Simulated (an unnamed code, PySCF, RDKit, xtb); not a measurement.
# SnSiNF: a search for the lowest isomer, part 2 of 2

Task: start from the formula SnSiNF, draw up candidate structures, narrow them down in stages, and characterise the one that lies lowest at 298.15 K.

xtb, the unnamed code and PySCF; isolated molecules. Earlier steps stand in the parts before.

## 12. Density, orbitals and dipole (PBE0/def2-TZVPD)

File input.yaml:

```yaml
crystal:
  periodic: [false, false, false]
  atoms:
    - {symbol: F, position_ang: [0.645148, -2.048937, -1.144152]}
    - {symbol: N, position_ang: [0.757949, 0.224822, 0.161382]}
    - {symbol: Si, position_ang: [-0.266271, -1.105803, -0.145317]}
    - {symbol: Sn, position_ang: [1.565024, 1.830098, 0.737839]}
basis:
  gaussian: {orbitals: def2-TZVPD}
output: {forces: true, orbitals: {seedname: orbitals}}
hamiltonian: {xc: pbe0}
total_charge: 0
```

On the command line:

```
$ dft run input.yaml --threads 1 --pin off --max-ram 2610MiB --events-out events.jsonl --progress --plain --runs-dir runs
```

The log of the run, cut to the lines that bear on the results:

```text
Warning: RAYON_NUM_THREADS=1 ignored (pool sized by the plan → 1); use --threads N
Functional definition: PBE0
  name "PBE0"
[...]
1160 factors; their error is unknown
[...]
mean field -17911.67742980 eV, -658.2420045741 hartree, gradient 3.3e-5 eV, S^2 0.000000; 0 other end points of the search recorded, 0 dependent functions left out
[...]
reference -17911.67746474 eV, -658.2420058582 hartree; 26, 26 occupied and 150, 150 virtual orbitals, 1160 factors
Total energy: -17911.67746474 eV, -658.2420058582 hartree
Atom 0 at     0.645148    -2.048937    -1.144152 Å, force    -0.315620     0.312271     0.337288 eV/Å
Atom 1 at     0.757949     0.224822     0.161382 Å, force    -0.065291     0.037960     0.054509 eV/Å
Atom 2 at    -0.266271    -1.105803    -0.145317 Å, force     0.607980     0.075340    -0.245153 eV/Å
Atom 3 at     1.565024     1.830098     0.737839 Å, force    -0.227069    -0.425571    -0.146644 eV/Å
Dipole moment:     0.375165     1.010696     0.426019 e Å
```

It took 8.7 s on 1 thread of Arm Neoverse V1, shared host.

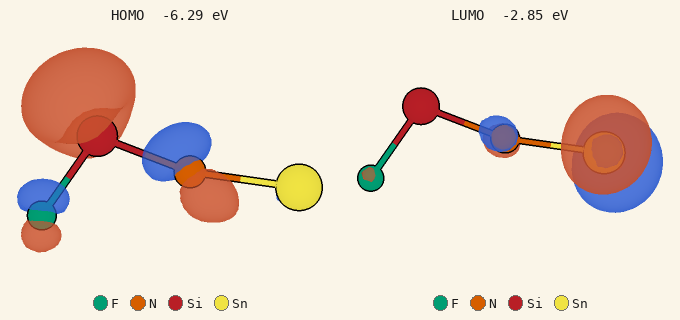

Frontier orbitals of this run, surfaces at ±0.2 Å^-3/2.

## 13. Frequencies after a tight-binding relaxation (GFN2-xTB)

File start.xyz:

```xyz
4
c767
F      0.645148    -2.048937    -1.144152
N      0.757949     0.224822     0.161382
Si    -0.266271    -1.105803    -0.145317
Sn     1.565024     1.830098     0.737839
```

On the command line:

```
$ xtb start.xyz --gfn 2 --ohess tight
```

The log of the run, cut to the lines that bear on the results:

```text
* xtb version 6.7.1
[...]
          :  # basis functions                  28          :
[...]
          :  # electrons                        20          :
[...]
          :  Hamiltonian                  GFN2-xTB          :
[...]
          :  net charge                          0          :
          :  unpaired electrons                  0          :
[...]
   *** convergence criteria satisfied after 28 iterations ***
[...]
   *** GEOMETRY OPTIMIZATION CONVERGED AFTER 7 ITERATIONS ***
[...]
   *** convergence criteria satisfied after 3 iterations ***
[...]
         ::                     SUMMARY                     ::
         :::::::::::::::::::::::::::::::::::::::::::::::::::::
         :: total energy             -11.538526430757 Eh    ::
         :: gradient norm              0.000293393124 Eh/a0 ::
         :: HOMO-LUMO gap              2.132658865506 eV    ::
         ::.................................................::
         :: SCC energy               -11.581172479305 Eh    ::
         :: -> isotropic ES            0.030599088192 Eh    ::
         :: -> anisotropic ES          0.007571200646 Eh    ::
         :: -> anisotropic XC         -0.009739353965 Eh    ::
         :: -> dispersion             -0.003144010696 Eh    ::
         :: repulsion energy           0.042646048548 Eh    ::
         :: add. restraining           0.000000000000 Eh    ::
         :: total charge              -0.000000000000 e     ::
         :::::::::::::::::::::::::::::::::::::::::::::::::::::
[...]
        10        2.0000           -0.3271310              -8.9017 (HOMO)
        11                         -0.2487579              -6.7690 (LUMO)
[...]
     #   Z          covCN         q      C6AA      α(0)
     1   9          0.704    -0.305    12.395     4.157
     2   7          1.651    -0.367    30.147     8.100
     3  14          1.590     0.445   184.451    28.905
     4  50          0.894     0.228   506.853    49.423
[...]
molecular dipole:
                 x           y           z       tot (Debye)
 q only:       -0.493       0.879       0.761
   full:        0.566       1.947       0.895       5.634
molecular quadrupole (traceless):
[...]
          | TOTAL ENERGY              -11.538526430719 Eh   |
          | TOTAL ENTHALPY            -11.526101064809 Eh   |
          | TOTAL FREE ENERGY         -11.563718623063 Eh   |
          | GRADIENT NORM               0.000292545855 Eh/α |
[...]
```

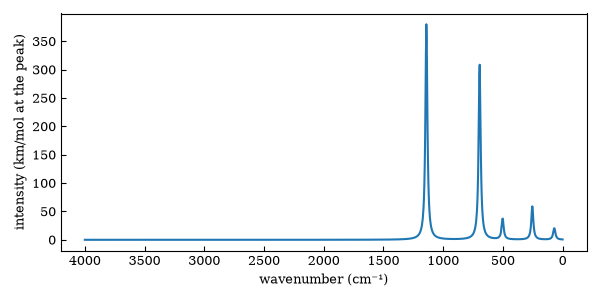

Harmonic infrared spectrum, unscaled, lines broadened by 10 cm⁻¹.

## 14. Electronic excitations (TD-B3LYP/def2-SVPD)

An in-house driver calls PySCF's response routines at TD-B3LYP/def2-SVPD; it has no typed input.

The log of the run:

```text
coarse grid: 24864 points
cycle   1  E = -655.2013435004  dE = -1.973e+01  |g| = 2.919e+00  |ddm| = 1.399e+01
cycle   2  E = -583.9438034184  dE =  7.126e+01  |g| = 9.907e+00  |ddm| = 2.246e+01
cycle   3  E = -658.1456065310  dE = -7.420e+01  |g| = 7.243e-01  |ddm| = 1.457e+01
cycle   4  E = -656.0615515737  dE =  2.084e+00  |g| = 2.360e+00  |ddm| = 3.274e+00
cycle   5  E = -658.2952919805  dE = -2.234e+00  |g| = 2.641e-01  |ddm| = 2.346e+00
cycle   6  E = -658.3125115790  dE = -1.722e-02  |g| = 1.937e-01  |ddm| = 5.979e-01
cycle   7  E = -658.3194866710  dE = -6.975e-03  |g| = 8.201e-02  |ddm| = 1.527e-01
cycle   8  E = -658.3205534793  dE = -1.067e-03  |g| = 4.229e-02  |ddm| = 5.423e-02
cycle   9  E = -658.3211282979  dE = -5.748e-04  |g| = 8.595e-03  |ddm| = 4.763e-02
cycle  10  E = -658.3211470133  dE = -1.872e-05  |g| = 7.427e-04  |ddm| = 9.502e-03
cycle  11  E = -658.3211471985  dE = -1.853e-07  |g| = 3.391e-04  |ddm| = 2.094e-03
final grid: 48568 points
cycle  12  E = -658.3212828752  dE =  1.765e-07  |g| = 9.757e-04  |ddm| = 2.028e-03
cycle  13  E = -658.3212804102  dE =  2.465e-06  |g| = 3.232e-03  |ddm| = 3.451e-03
cycle  14  E = -658.3212831028  dE = -2.693e-06  |g| = 2.414e-04  |ddm| = 2.758e-03
cycle  15  E = -658.3212831164  dE = -1.362e-08  |g| = 3.656e-05  |ddm| = 2.239e-04
cycle  16  E = -658.3212831167  dE = -3.201e-10  |g| = 2.309e-06  |ddm| = 4.880e-05
converged SCF energy = -658.3212831167

Static polarisability (au): isotropic 85.661, principal 61.778 61.900 133.307

Singlet excitations
state   eV       nm        f      main configurations
  1   2.2671    546.9   0.00623   H->L 0.98
  2   2.7672    448.0   0.04193   H->L+1 0.93
  3   3.3877    366.0   0.00945   H-1->L 0.96
  4   3.7464    330.9   0.00978   H-1->L+1 0.53, H-2->L 0.46
  5   3.8532    321.8   0.00003   H-2->L+1 0.97
  6   4.8114    257.7   0.06070   H->L+2 0.92
  7   4.9107    252.5   0.18389   H-2->L 0.36, H-1->L+1 0.34, H->L+3 0.17
  8   5.4780    226.3   0.03631   H-3->L 0.85, H-1->L+2 0.12

Triplet excitations (Tamm-Dancoff, eV): 1.8845 2.1604 2.9980
```

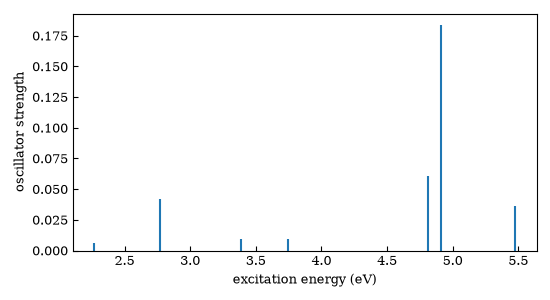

Vertical excitations as sticks.

The roots found:

| excited state | energy (eV) | strength |
| --- | --- | --- |
| 1 | 2.267 | 0.0062 |
| 2 | 2.767 | 0.0419 |
| 3 | 3.388 | 0.0095 |
| 4 | 3.746 | 0.0098 |
| 5 | 3.853 | 0.0000 |
| 6 | 4.811 | 0.0607 |
| 7 | 4.911 | 0.1839 |
| 8 | 5.478 | 0.0363 |

## 15. The cation at the same geometry (PBE0/def2-TZVPD)

File input.yaml:

```yaml
crystal:
  periodic: [false, false, false]
  atoms:
    - symbol: F
      position_ang: [0.645148, -2.048937, -1.144152]
    - symbol: "N"
      position_ang: [0.757949, 0.224822, 0.161382]
    - symbol: Si
      position_ang: [-0.266271, -1.105803, -0.145317]
    - symbol: Sn
      position_ang: [1.565024, 1.830098, 0.737839]
basis:
  gaussian: {orbitals: def2-TZVPD}
total_charge: 1
magnetization: {spin_polarized: true, initial_magnetization: 1}
hamiltonian: {xc: {name: PBE0}}
```

On the command line:

```
$ dft run input.yaml --threads 1 --pin off --max-ram 2610MiB --events-out events.jsonl --progress --plain --runs-dir runs
```

The log of the run:

```text
Warning: RAYON_NUM_THREADS=1 ignored (pool sized by the plan → 1); use --threads N
Functional definition: PBE0
  name "PBE0"
  parameter a = 0.25
  parameter kappa = 0.804
  parameter beta = 0.06672455060314922
  exchange = (1 - a)*pbe_x(kappa = kappa, mu = beta*pi^2/3) + a*exact_x
  correlation = pbe_c(beta = beta)
1160 factors; their error is unknown
mean field evaluation 1: about -17871.1477 eV, gradient 9.0e1 eV
mean field evaluation 2: about -17613.3635 eV, gradient 2.1e2 eV
mean field evaluation 4: about -17895.4136 eV, gradient 4.3e1 eV
mean field evaluation 8: about -17903.4725 eV, gradient 6.0e-1 eV
mean field evaluation 16: about -17903.5789 eV, gradient 1.4e-2 eV
mean field -17903.57889505 eV, -657.9443889116 hartree, gradient 5.0e-5 eV, S^2 0.758974; 2 other end points of the search recorded, 0 dependent functions left out
reference -17903.57893117 eV, -657.9443902388 hartree; 26, 25 occupied and 150, 151 virtual orbitals, 1160 factors
Total energy: -17903.57893117 eV, -657.9443902388 hartree
```

It took 17 s on 1 thread of Arm Neoverse V1, shared host.

Difference from the parent: 8.10 eV.

## 16. The anion at the same geometry (PBE0/def2-TZVPD)

File input.yaml:

```yaml
crystal:
  periodic: [false, false, false]
  atoms:
    - {symbol: F, position_ang: [0.645148, -2.048937, -1.144152]}
    - {symbol: "N", position_ang: [0.757949, 0.224822, 0.161382]}
    - {symbol: Si, position_ang: [-0.266271, -1.105803, -0.145317]}
    - {symbol: Sn, position_ang: [1.565024, 1.830098, 0.737839]}
basis:
  gaussian:
    orbitals: def2-TZVPD
total_charge: -1
magnetization:
  spin_polarized: true
  initial_magnetization: 1
hamiltonian:
  xc: pbe0
scf:
  lower_state_search: off
```

On the command line:

```
$ dft run input.yaml --threads 1 --pin off --max-ram 2610MiB --events-out events.jsonl --progress --plain --runs-dir runs
```

The log of the run, cut to the lines that bear on the results:

```text
Warning: RAYON_NUM_THREADS=1 ignored (pool sized by the plan → 1); use --threads N
Functional definition: PBE0
  name "PBE0"
[...]
1160 factors; their error is unknown
[...]
mean field -17912.92406021 eV, -658.2878173966 hartree, gradient 4.6e-6 eV, S^2 0.760189; 0 other end points of the search recorded, 0 dependent functions left out
reference -17912.92409052 eV, -658.2878185105 hartree; 27, 26 occupied and 149, 150 virtual orbitals, 1160 factors
Total energy: -17912.92409052 eV, -658.2878185105 hartree
Checks for a lower state left out: stability, starts, cluster_reference, orbital_swaps, neighbouring_geometries, increment
```

Run time: 11 s. Hardware: 1 thread of Arm Neoverse V1, shared host.

Parent less the species with the added electron: 1.25 eV.

## 17. The triplet at the same geometry (PBE0/def2-TZVPD)

File input.yaml:

```yaml
crystal:
  periodic: [false, false, false]
  atoms:
    - symbol: F
      position_ang: [0.645148, -2.048937, -1.144152]
    - symbol: "N"
      position_ang: [0.757949, 0.224822, 0.161382]
    - symbol: Si
      position_ang: [-0.266271, -1.105803, -0.145317]
    - symbol: Sn
      position_ang: [1.565024, 1.830098, 0.737839]
basis:
  gaussian:
    orbitals: def2-TZVPD
magnetization:
  spin_polarized: true
  initial_magnetization: 2
hamiltonian:
  xc: {name: PBE0}
```

On the command line:

```
$ dft run input.yaml --threads 1 --pin off --max-ram 2610MiB --events-out events.jsonl --progress --plain --runs-dir runs
```

The log of the run:

```text
Warning: RAYON_NUM_THREADS=1 ignored (pool sized by the plan → 1); use --threads N
Functional definition: PBE0
  name "PBE0"
  parameter a = 0.25
  parameter kappa = 0.804
  parameter beta = 0.06672455060314922
  exchange = (1 - a)*pbe_x(kappa = kappa, mu = beta*pi^2/3) + a*exact_x
  correlation = pbe_c(beta = beta)
1160 factors; their error is unknown
mean field evaluation 1: about -17895.5048 eV, gradient 5.8e1 eV
mean field evaluation 2: about -17791.3811 eV, gradient 1.2e2 eV
mean field evaluation 4: about -17906.8167 eV, gradient 2.1e1 eV
mean field evaluation 8: about -17909.6163 eV, gradient 4.6e-1 eV
mean field evaluation 16: about -17909.7186 eV, gradient 2.1e-2 eV
mean field evaluation 32: about -17909.3600 eV, gradient 3.2e0 eV
mean field -17909.71871011 eV, -658.1700229532 hartree, gradient 2.3e-5 eV, S^2 2.032278; 4 other end points of the search recorded, 0 dependent functions left out
reference -17909.71874585 eV, -658.1700242667 hartree; 27, 25 occupied and 149, 151 virtual orbitals, 1160 factors
Total energy: -17909.71874585 eV, -658.1700242667 hartree
```

Run time: 22 s. Hardware: 1 thread of Arm Neoverse V1, shared host.

It lies 1.96 eV above the singlet.

## 18. Stability of the closed-shell solution (PBE0/def2-SVP)

File geometry.xyz:

```xyz
4

F      0.645148    -2.048937    -1.144152
N      0.757949     0.224822     0.161382
Si    -0.266271    -1.105803    -0.145317
Sn     1.565024     1.830098     0.737839
```

File calc.py:

```python
from pyscf import gto, dft

mol = gto.M(
    atom='geometry.xyz',
    max_memory=1860,
    verbose=3,
    basis='def2-svp',
    ecp={'Sn': 'def2-svp'},
)

ks = dft.RKS(mol)
ks.xc = 'pbe0'
ks = ks.density_fit(auxbasis='def2-universal-jkfit')
ks.max_cycle = 100
ks.grids.level = 3
ks.kernel()
if not ks.converged:
    ks = ks.newton().run(ks.mo_coeff, ks.mo_occ)

energy = ks.e_tot
print(f'total energy: {energy:.8f} hartree')
mo_i, mo_e, stable_i, stable_e = ks.stability(internal=True, external=True, return_status=True)
print('stable: internal', stable_i, 'external', stable_e)
```

On the command line:

```
$ OMP_NUM_THREADS=1 python calc.py
```

The log of the run:

```text
converged SCF energy = -657.93121346676
total energy: -657.93121347 hartree
<class 'pyscf.df.df_jk.DFRKS'> wavefunction is stable in the internal stability analysis
<class 'pyscf.df.df_jk.DFRKS'> wavefunction is stable in the real -> complex stability analysis
<class 'pyscf.df.df_jk.DFRKS'> wavefunction is stable in the RHF/RKS -> UHF/UKS stability analysis
stable: internal True external True
```

## 19. Results

The summary covers parts 1 to 2.

| quantity | value |
| --- | --- |
| lowest structure found | [F][Si][N][Sn] ‡, singlet, Cs |
| next finalist | [F][Sn][N][Si] ‡, singlet, 1.5 kcal/mol higher in G |
| share at equilibrium, among the finalists | 92.2 % |
| funnel | 15 starts, 7 minima at GFN2-xTB, 7 screening runs, 3 relaxed, 3 ranked |
| harmonic wavenumbers, lowest and highest (PBE0-D3(BJ)/def2-SVP) | 77 and 1119 cm⁻¹ |
| rotational constants, same geometry | 0.7206, 0.03277, 0.03134 cm⁻¹ |
| dipole moment (PBE0/def2-TZVPD) | 5.57 D |
| HOMO energy (PBE0/def2-TZVPD) | -6.29 eV |
| LUMO energy (PBE0/def2-TZVPD) | -2.85 eV |
| HOMO–LUMO gap (PBE0/def2-TZVPD) | 3.44 eV |
| lowest excitation (TD-B3LYP/def2-SVPD) | 2.27 eV (f = 0.006) |
| strongest of the states computed, same level | 4.91 eV (f = 0.184) |
| lowest triplet excitation, same level, Tamm-Dancoff | 1.88 eV |
| vertical ionisation energy | 8.10 eV |
| vertical electron affinity | 1.25 eV |
| vertical triplet less singlet | +1.96 eV |

What this shows: The search ends on `[F][Si][N][Sn]` ‡. Its margin of 1.5 kcal/mol is inside the likely error of PBE0-D3(BJ)/def2-SVP with harmonic terms (about 3 kcal/mol), so the order of the first two is not settled. r2SCAN-D4/def2-SVP already puts its bonding pattern lowest among the structures in one piece. A large T1 diagnostic among the finalists warns that one reference determinant may not suffice. It concerns: the winner. Spin-orbit coupling, which matters for elements this heavy, is left out. The search is not exhaustive (a finite list of starts, one conformer a finalist), so a lower isomer can't be ruled out. The lowest isomer need not be the one that is made and kept in a bottle, which depends on barriers.

‡ marks the bonded skeleton alone, with all bonds drawn single: no Lewis structure was assigned that passes a check against the bond lengths.
